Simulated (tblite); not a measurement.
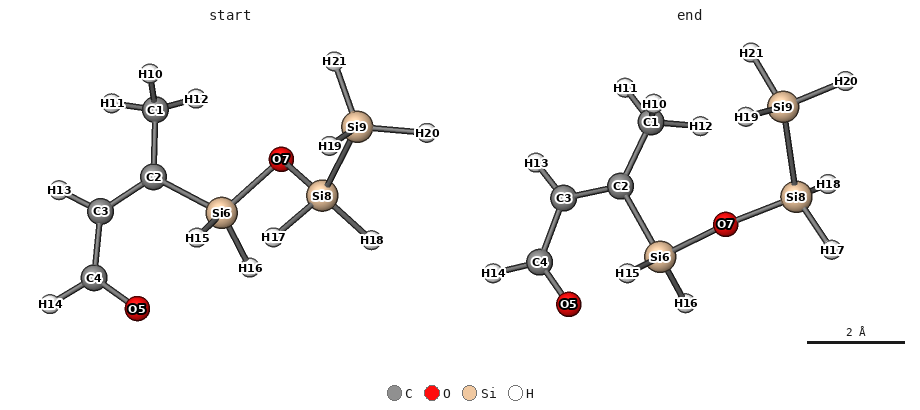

The structure of C4H12O2Si3 before (left) and after (right) a relaxation, at one scale.

A ball-and-stick model, seen from a free direction.

Level of theory: GFN2-xTB geometry optimisation, gas phase (tblite 0.8.0). 

### Describe what moved and what it gained.

After 175 geometry steps the energy has fallen by 1.595 eV. The atom that moves furthest after the best rigid fit is H17 (2.10 Å). By element the largest moves are H 2.10 Å, O 1.52 Å, C 1.13 Å, Si 1.10 Å. Near-neighbour distances that change, for instance: Si6–Si8 2.742 → 3.238 Å, O5–Si6 2.654 → 2.277 Å, C4–Si6 3.047 → 2.859 Å, O7–Si8 1.738 → 1.613 Å. Among the angles between lasting bonds that change: Si6–O7–Si8 104.9° → 168.9°, H15–Si6–H16 106.2° → 124.9°, C2–Si6–O7 114.3° → 102.5°. Among other motions, groups turn about Si8–Si9 by about 70°.

Time and hardware: the GFN2-xTB geometry optimisation behind this (21 atoms in its input) took 3.5 s on one thread of Arm Neoverse N1, with a peak memory of 0.18 GiB. The host was shared with other jobs.
